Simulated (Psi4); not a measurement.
## WH$_{2}$O$_{4}$: single-point calculation

The run: single-point calculation of WH$_{2}$O$_{4}$. Method and program: MP3/def2-SVP, RHF, core potentials def2 (Psi4 1.11).

A bond length was changed on purpose from its optimised value.

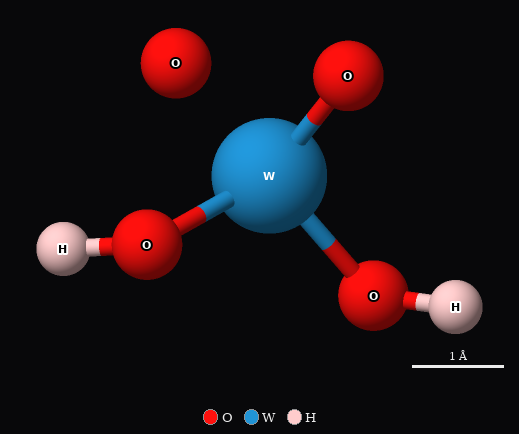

The structure as given in the input (ball-and-stick view, seen at a tilt). Sticks mark near contacts. Bond lengths as drawn: H–O 0.96 Å and O–W 1.70 to 1.88 Å.

Results in brief

```tsv
quantity	value
outcome	converged
total energy	−367.676613 hartree
SCF energy	−366.643785 hartree
MP2 energy	−367.753104 hartree
correlation energy	−1.032828 hartree
basis functions	98
HOMO of the SCF reference	−9.89 eV
LUMO of the SCF reference	0.50 eV
hardware	1 thread of AMD EPYC (Zen 5), 32 GiB of memory available, shared host
wall time	10 s
peak memory	0.77 GiB
```

Input file (run.py)
```python
import numpy as np
from ase.calculators.psi4 import Psi4
from ase.io import read

a = read('h2o4w.xyz')
calc = Psi4(atoms=a, method='mp3', basis='def2-SVP', memory='2200MB', num_threads=1, charge=0, multiplicity=1, label='h2o4w', reference='rhf')
calc.psi4.set_options({'puream': True, 'e_convergence': 1e-09, 'd_convergence': 1e-08, 'scf_type': 'pk', 'num_frozen_docc': 4, 'mp_type': 'conv'})
a.calc = calc

print(f'energy: {a.get_potential_energy():.6f} eV')
```

File h2o4w.xyz
```
7
H2O4W
O     -1.862011     1.110565    -0.586837
W     -0.530981     0.053115    -0.464917
O      0.838560     0.682730     1.599940
O     -1.135511    -1.717685    -0.270787
O      0.524389     0.231205    -2.011967
H     -2.045461    -2.003185    -0.378397
H      1.471879     0.383995    -2.016827
```

Command:
```bash
python run.py
```

Output
```
=> Loading Basis Set <=

    Name: DEF2-SVP
    Role: ORBITAL
    Keyword: BASIS

    !!!  WARNING: ECP capability is in beta. Please check occupations closely.  !!!

         ---------------------------------------------------------
                                   SCF
                              RHF Reference
                        1 Threads,   2098 MiB Core
         ---------------------------------------------------------

  ==> Geometry <==

    Molecular point group: c1
    Full point group: C1

    Geometry (in Angstrom), charge = 0, multiplicity = 1:

       Center              X                  Y                   Z               Mass
    ------------   -----------------  -----------------  -----------------  -----------------
         O           -1.364314473778     1.058369082834    -0.153768508032    15.994914619570
         W           -0.033284473778     0.000919082834    -0.031848508032   183.950930920000
         O            1.336256526222     0.630534082834     2.033008491968    15.994914619570
         O           -0.637814473778    -1.769880917166     0.162281491968    15.994914619570
         O            1.022085526222     0.179009082834    -1.578898508032    15.994914619570
         H           -1.547764473778    -2.055380917166     0.054671491968     1.007825032230
         H            1.969575526222     0.331799082834    -1.583758508032     1.007825032230

  Running in c1 symmetry.

  Rotational constants: A =      0.10975  B =      0.08839  C =      0.08052 [cm^-1]
  Rotational constants: A =   3290.25983  B =   2649.83789  C =   2413.98504 [MHz]
  Nuclear repulsion =  204.921491020920143

  Charge       = 0
  Multiplicity = 1
  Electrons    = 48
  Nalpha       = 24
  Nbeta        = 24

  ==> Algorithm <==

  SCF Algorithm Type is PK.
  DIIS enabled.
  MOM disabled.
  Fractional occupation disabled.
  Guess Type is SAD.
  Energy threshold   = 1.00e-09
  Density threshold  = 1.00e-08
  Integral threshold = 1.00e-12

  ==> Primary Basis <==

  Basis Set: DEF2-SVP
    Blend: DEF2-SVP
    Number of shells: 42
    Number of basis functions: 98
    Number of Cartesian functions: 107
    Spherical Harmonics?: true
    Max angular momentum: 3

  Core potential: DEF2-SVP
    Number of shells: 4
    Number of ECP primitives: 10
    Number of ECP core electrons: 60
    Max angular momentum: 3

  ==> Integral Setup <==

  Using in-core PK algorithm.
   Calculation information:
      Number of atoms:                   7
      Number of AO shells:              42
      Number of primitives:             77
      Number of atomic orbitals:       107
      Number of basis functions:        98

      Integral cutoff                 1.00e-12
      Number of threads:                 1

  Performing in-core PK
  Using 23537052 doubles for integral storage.
  We computed 342396 shell quartets total.
  Whereas there are 408156 unique shell quartets.

  ==> DiskJK: Disk-Based J/K Matrices <==

    J tasked:                  Yes
    K tasked:                  Yes
    wK tasked:                  No
    Memory [MiB]:             1573
    Schwarz Cutoff:          1E-12

  Minimum eigenvalue in the overlap matrix is 1.0301444173E-02.
  Reciprocal condition number of the overlap matrix is 2.4136247786E-03.
    Using symmetric orthogonalization.

  ==> Pre-Iterations <==

  SCF Guess: Superposition of Atomic Densities via on-the-fly atomic UHF (no occupation information).

   -------------------------
    Irrep   Nso     Nmo
   -------------------------
     A         98      98
   -------------------------
    Total      98      98
   -------------------------

  ==> Iterations <==

                        Total Energy        Delta E     RMS |[F,P]|

   @RHF iter SAD:  -364.29980171492826   -3.64300e+02   0.00000e+00
   @RHF iter   1:  -365.57802797098697   -1.27823e+00   1.38983e-02 ADIIS/DIIS
   @RHF iter   2:  -357.35306401094022    8.22496e+00   3.20359e-02 ADIIS/DIIS
   @RHF iter   3:  -366.30924539579519   -8.95618e+00   6.98092e-03 ADIIS/DIIS
   @RHF iter   4:  -366.56486130607863   -2.55616e-01   2.85634e-03 ADIIS/DIIS
   @RHF iter   5:  -366.59888064875929   -3.40193e-02   1.21718e-03 ADIIS/DIIS
   @RHF iter   6:  -366.61495327089597   -1.60726e-02   6.29055e-04 ADIIS/DIIS
   @RHF iter   7:  -366.62532979231514   -1.03765e-02   5.31868e-04 ADIIS/DIIS
   @RHF iter   8:  -366.63655766994964   -1.12279e-02   3.94546e-04 ADIIS/DIIS
   @RHF iter   9:  -366.64274994968224   -6.19228e-03   2.83083e-04 ADIIS/DIIS
   @RHF iter  10:  -366.64329466030466   -5.44711e-04   1.24597e-04 ADIIS/DIIS
   @RHF iter  11:  -366.64351344964723   -2.18789e-04   4.76700e-05 DIIS
   @RHF iter  12:  -366.64357210748403   -5.86578e-05   3.12732e-05 DIIS
   @RHF iter  13:  -366.64360493334118   -3.28259e-05   2.79172e-05 DIIS
   @RHF iter  14:  -366.64367181718694   -6.68838e-05   2.17082e-05 DIIS
   @RHF iter  15:  -366.64374181429434   -6.99971e-05   1.56532e-05 DIIS
   @RHF iter  16:  -366.64376439060629   -2.25763e-05   1.06300e-05 DIIS
   @RHF iter  17:  -366.64378066089938   -1.62703e-05   6.36196e-06 DIIS
   @RHF iter  18:  -366.64378308080023   -2.41990e-06   4.59321e-06 DIIS
   @RHF iter  19:  -366.64378396444198   -8.83642e-07   2.78202e-06 DIIS
   @RHF iter  20:  -366.64378440141888   -4.36977e-07   2.09664e-06 DIIS
   @RHF iter  21:  -366.64378464131562   -2.39897e-07   1.67203e-06 DIIS
   @RHF iter  22:  -366.64378483302534   -1.91710e-07   1.38547e-06 DIIS
   @RHF iter  23:  -366.64378507665333   -2.43628e-07   9.39203e-07 DIIS
   @RHF iter  24:  -366.64378518653558   -1.09882e-07   6.53425e-07 DIIS
   @RHF iter  25:  -366.64378524237372   -5.58381e-08   4.06988e-07 DIIS
   @RHF iter  26:  -366.64378525865254   -1.62788e-08   2.06904e-07 DIIS
   @RHF iter  27:  -366.64378526140513   -2.75259e-09   1.40309e-07 DIIS
   @RHF iter  28:  -366.64378526238937   -9.84244e-10   1.00454e-07 DIIS
   @RHF iter  29:  -366.64378526282781   -4.38433e-10   7.05858e-08 DIIS
   @RHF iter  30:  -366.64378526308116   -2.53351e-10   5.18592e-08 DIIS
   @RHF iter  31:  -366.64378526331325   -2.32092e-10   3.98130e-08 DIIS
   @RHF iter  32:  -366.64378526351072   -1.97474e-10   2.90120e-08 DIIS
   @RHF iter  33:  -366.64378526362970   -1.18973e-10   1.98505e-08 DIIS
   @RHF iter  34:  -366.64378526367648   -4.67821e-11   1.34366e-08 DIIS
   @RHF iter  35:  -366.64378526369416   -1.76783e-11   9.20675e-09 DIIS
  Energy and wave function converged.

  ==> Post-Iterations <==

    Orbital Energies [Eh]
    ---------------------

    Doubly Occupied:

       1A    -20.626378     2A    -20.619698     3A    -20.611541
       4A    -20.580516     5A     -3.607322     6A     -2.108030
       7A     -2.091219     8A     -2.064513     9A     -1.361445
      10A     -1.349023    11A     -1.253594    12A     -1.141302
      13A     -0.763798    14A     -0.751208    15A     -0.634605
      16A     -0.628031    17A     -0.601077    18A     -0.573318
      19A     -0.559926    20A     -0.552944    21A     -0.529865
      22A     -0.466699    23A     -0.466428    24A     -0.363446

    Virtual:

      25A      0.018413    26A      0.031689    27A      0.066448
      28A      0.077090    29A      0.093799    30A      0.109023
      31A      0.114330    32A      0.141538    33A      0.159970
      34A      0.223949    35A      0.253306    36A      0.309760
      37A      0.401046    38A      0.410889    39A      0.418302
      40A      0.426738    41A      0.433935    42A      0.743650
      43A      0.820232    44A      0.852733    45A      0.923694
      46A      0.933630    47A      1.084934    48A      1.096819
      49A      1.129452    50A      1.147131    51A      1.173878
      52A      1.196896    53A      1.207826    54A      1.244941
      55A      1.276933    56A      1.300370    57A      1.324776
      58A      1.342860    59A      1.383514    60A      1.390160
      61A      1.425456    62A      1.457439    63A      1.489137
      64A      1.502211    65A      1.518527    66A      1.557035
      67A      1.582267    68A      1.674946    69A      1.724013
      70A      1.734848    71A      1.768528    72A      1.786393
      73A      1.990582    74A      2.077633    75A      2.516383
      76A      2.521945    77A      2.954526    78A      2.971582
      79A      2.977011    80A      3.030203    81A      3.031131
      82A      3.035933    83A      3.037809    84A      3.049423
      85A      3.069866    86A      3.109524    87A      3.146068
      88A      3.199935    89A      3.249750    90A      3.272859
      91A      3.298432    92A      3.439582    93A      3.471271
      94A      3.662037    95A      4.044014    96A      4.051160
      97A     68.222498    98A    575.867487

    Final Occupation by Irrep:
              A
    DOCC [    24 ]
    NA   [    24 ]
    NB   [    24 ]

  @RHF Final Energy:  -366.64378526369416

   => Energetics <=

    Nuclear Repulsion Energy =            204.9214910209201435
    One-Electron Energy =                -934.5186981288647985
    Two-Electron Energy =                 362.9534218442504994
    Total Energy =                       -366.6437852636941557

Computation Completed

Properties will be evaluated at   0.000000,   0.000000,   0.000000 [a0]

Properties computed using the SCF density matrix

 Multipole Moments:

 ------------------------------------------------------------------------------------
     Multipole            Electronic (a.u.)      Nuclear  (a.u.)        Total (a.u.)
 ------------------------------------------------------------------------------------

 L = 1.  Multiply by 2.5417464519 to convert [e a0] to [Debye]
 Dipole X            :         -5.2464819            5.3016895            0.0552076
 Dipole Y            :          0.6669414           -1.7507633           -1.0838219
 Dipole Z            :         -4.3931893            3.2617006           -1.1314888
 Magnitude           :                                                    1.5677961

 ------------------------------------------------------------------------------------

	total time  =          2 seconds =       0.03 minutes
 MINTS: Wrapper to libmints.

   Calculation information:
      Number of threads:                 1
      Number of atoms:                   7
      Number of AO shells:              42
      Number of SO shells:              42
      Number of primitives:             77
      Number of atomic orbitals:       107
      Number of basis functions:        98

      Number of irreps:                  1
      Integral cutoff                 1.00e-12
      Number of functions per irrep: [  98 ]

 OEINTS: Overlap, kinetic, potential, dipole, and quadrupole integrals
         stored in file 35.

      Computing two-electron integrals...done
      Computed 9632573 non-zero two-electron integrals.
        Stored in file 33.

  Module OCC Options:
  ----------------------------------------------------------------------------
  ACTIVE                        => (empty)
  BASIS_RELATIVISTIC            => (empty)
  BENCH                         => (empty)
  CACHELEVEL                    => (empty)
  CCL_ENERGY                    => (empty)
  CC_MAXITER                    => (empty)
  CC_TYPE                       => (empty)
  CEPA_OS_SCALE                 => (empty)
  CEPA_SOS_SCALE                => (empty)
  CEPA_SS_SCALE                 => (empty)
  CEPA_TYPE                     => (empty)
  CI_TYPE                       => (empty)
  CUBEPROP_BASIS_FUNCTIONS      => (empty)
  CUBEPROP_FILEPATH             => (empty)
  CUBEPROP_ISOCONTOUR_THRESHOLD => (empty)
  CUBEPROP_ORBITALS             => (empty)
  CUBEPROP_TASKS                => (empty)
  CUBIC_BASIS_TOLERANCE         => (empty)
  CUBIC_BLOCK_MAX_POINTS        => (empty)
  CUBIC_GRID_OVERAGE            => (empty)
  CUBIC_GRID_SPACING            => (empty)
  CUTOFF                        => (empty)
  DDX                           => (empty)
  DEBUG                         => (empty)
  DERTYPE                       => (empty)
  DF_BASIS_CC                   => (empty)
  DIE_IF_NOT_CONVERGED          => (empty)
  DIIS_MAX_VECS                 => (empty)
  DIIS_MIN_VECS                 => (empty)
  DKH_ORDER                     => (empty)
  DOCC                          => (empty)
  DO_DIIS                       => (empty)
  DO_LEVEL_SHIFT                => (empty)
  DO_SCS                        => (empty)
  DO_SOS                        => (empty)
  E3_SCALE                      => (empty)
  EA_POLES                      => (empty)
  EKT_EA                        => (empty)
  EKT_IP                        => (empty)
  EP_EA_POLES                   => (empty)
  EP_IP_POLES                   => (empty)
  EP_MAXITER                    => (empty)
  EXTERNAL_POTENTIAL_SYMMETRY   => (empty)
  E_CONVERGENCE                 => 1e-09           !
  FREEZE_CORE                   => (empty)
  FREEZE_CORE_POLICY            => (empty)
  FROZEN_DOCC                   => (empty)
  FROZEN_UOCC                   => (empty)
  INTEGRAL_PACKAGE              => (empty)
  IP_POLES                      => (empty)
  LEVEL_SHIFT                   => (empty)
  LITERAL_CFOUR                 => (empty)
  LS_THC_BASIS_TOLERANCE        => (empty)
  LS_THC_DF                     => (empty)
  LS_THC_PRUNING_SCHEME         => (empty)
  LS_THC_RADIAL_POINTS          => (empty)
  LS_THC_SPHERICAL_POINTS       => (empty)
  LS_THC_S_EPSILON              => (empty)
  LS_THC_WEIGHTS_TOLERANCE      => (empty)
  MAT_NUM_COLUMN_PRINT          => (empty)
  MAX_MOGRAD_CONVERGENCE        => (empty)
  MAX_RADIAL_MOMENT             => (empty)
  MBIS_D_CONVERGENCE            => (empty)
  MBIS_MAXITER                  => (empty)
  MBIS_PRUNING_SCHEME           => (empty)
  MBIS_RADIAL_POINTS            => (empty)
  MBIS_SPHERICAL_POINTS         => (empty)
  MOGRAD_DAMPING                => (empty)
  MOLDEN_WITH_VIRTUAL           => (empty)
  MO_MAXITER                    => (empty)
  MO_READ                       => (empty)
  MO_STEP_MAX                   => (empty)
  MO_WRITE                      => (empty)
  MP2_OS_SCALE                  => (empty)
  MP2_SOS_SCALE                 => (empty)
  MP2_SOS_SCALE2                => (empty)
  MP2_SS_SCALE                  => (empty)
  MP2_TYPE                      => (empty)
  MP_TYPE                       => CONV            !
  NAT_ORBS                      => (empty)
  NUM_FROZEN_DOCC               => 4               !
  NUM_FROZEN_UOCC               => (empty)
  NUM_GPUS                      => (empty)
  OCC_ORBS_PRINT                => (empty)
  OEPROP                        => (empty)
  OPT_METHOD                    => (empty)
  ORBITAL_OPTIMIZER_PACKAGE     => (empty)
  ORB_OPT                       => FALSE           !
  ORB_RESP_SOLVER               => (empty)
  ORTH_TYPE                     => (empty)
  OS_SCALE                      => (empty)
  PARENT_SYMMETRY               => (empty)
  PCG_BETA_TYPE                 => (empty)
  PCG_CONVERGENCE               => (empty)
  PCG_MAXITER                   => (empty)
  PCM                           => (empty)
  PE                            => (empty)
  PRINT                         => (empty)
  PRINT_NOONS                   => (empty)
  PROPERTIES                    => (empty)
  PROPERTIES_ORIGIN             => (empty)
  PUREAM                        => TRUE            !
  QC_MODULE                     => (empty)
  RAS1                          => (empty)
  RAS2                          => (empty)
  RAS3                          => (empty)
  RAS4                          => (empty)
  RELATIVISTIC                  => (empty)
  RELAXED                       => (empty)
  REMP_A                        => (empty)
  RESTRICTED_DOCC               => (empty)
  RESTRICTED_UOCC               => (empty)
  RMS_MOGRAD_CONVERGENCE        => (empty)
  R_CONVERGENCE                 => (empty)
  SCF_TYPE                      => PK              !
  SCREENING                     => (empty)
  SCS_TYPE                      => (empty)
  SOCC                          => (empty)
  SOS_TYPE                      => (empty)
  SPIN_SCALE_TYPE               => NONE            !
  SS_SCALE                      => (empty)
  SYMMETRIZE                    => (empty)
  TPDM_ABCD_TYPE                => (empty)
  WFN                           => (empty)
  WFN_TYPE                      => OMP3            !
  WRITER_FILE_LABEL             => (empty)
  ZORA_BASIS_TOLERANCE          => (empty)
  ZORA_NR_DEBUG                 => (empty)
  ZORA_PRUNING_SCHEME           => (empty)
  ZORA_RADIAL_POINTS            => (empty)
  ZORA_SPHERICAL_POINTS         => (empty)

 ==============================================================================
 ==============================================================================
 ==============================================================================

                             MP3

 ==============================================================================
 ==============================================================================
 ==============================================================================

	MO spaces per irreps...

	IRREP   FC    OCC   VIR  FV
	==============================
	   A     4    20    74    0
	==============================

	Computing MP2 energy using SCF MOs (Canonical MP2)...
	==============================================================================
	Nuclear Repulsion Energy (a.u.)    :   204.92149102092014
	SCF Energy (a.u.)                  :  -366.64378526369416
	REF Energy (a.u.)                  :  -366.64378526369416
	Alpha-Alpha Contribution (a.u.)    :    -0.16072831308699
	Alpha-Beta Contribution (a.u.)     :    -0.78786195660635
	Beta-Beta Contribution (a.u.)      :    -0.16072831308699
	Scaled_SS Correlation Energy (a.u.):    -0.10715220872466
	Scaled_OS Correlation Energy (a.u.):    -0.94543434792763
	SCS-MP2 Total Energy (a.u.)        :  -367.69637182034643
	SOS-MP2 Total Energy (a.u.)        :  -367.66800580728244
	SCSN-MP2 Total Energy (a.u.)       :  -367.20954892576032
	SCS-MP2-VDW Total Energy (a.u.)    :  -367.81297688123732
	SOS-PI-MP2 Total Energy (a.u.)     :  -367.74679200294304
	MP2 Correlation Energy (a.u.)      :    -1.10931858278033
	MP2 Total Energy (a.u.)            :  -367.75310384647446
	==============================================================================

	Computing MP3 energy using SCF MOs (Canonical MP3)...
	==============================================================================
	Nuclear Repulsion Energy (a.u.)    :   204.92149102092014
	SCF Energy (a.u.)                  :  -366.64378526369416
	REF Energy (a.u.)                  :  -366.64378526369416
	Alpha-Alpha Contribution (a.u.)    :    -0.13081332148412
	Alpha-Beta Contribution (a.u.)     :    -0.77120157756267
	Beta-Beta Contribution (a.u.)      :    -0.13081332148412
	MP2.5 Correlation Energy (a.u.)    :    -1.07107340165561
	MP2.5 Total Energy (a.u.)          :  -367.71485866534977
	SCS-MP3 Total Energy (a.u.)        :  -367.67724922978408
	3rd Order Energy (a.u.)            :     0.07649036224939
	MP3 Correlation Energy (a.u.)      :    -1.03282822053091
	MP3 Total Energy (a.u.)            :  -367.67661348422507
	==============================================================================

	total time  =          5 seconds =       0.08 minutes
```

Standard output
```
energy: -10004.990262 eV
```

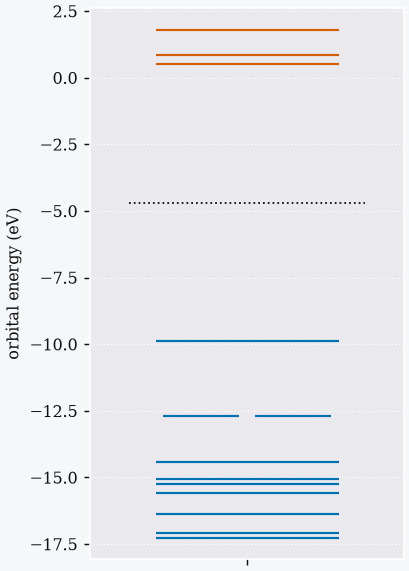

Orbital energies near the frontier (SCF reference); the dotted line parts filled from empty levels, and levels within 0.02 eV of each other stand side by side. Highest filled −9.89 eV, lowest empty 0.50 eV, 10.39 eV apart.
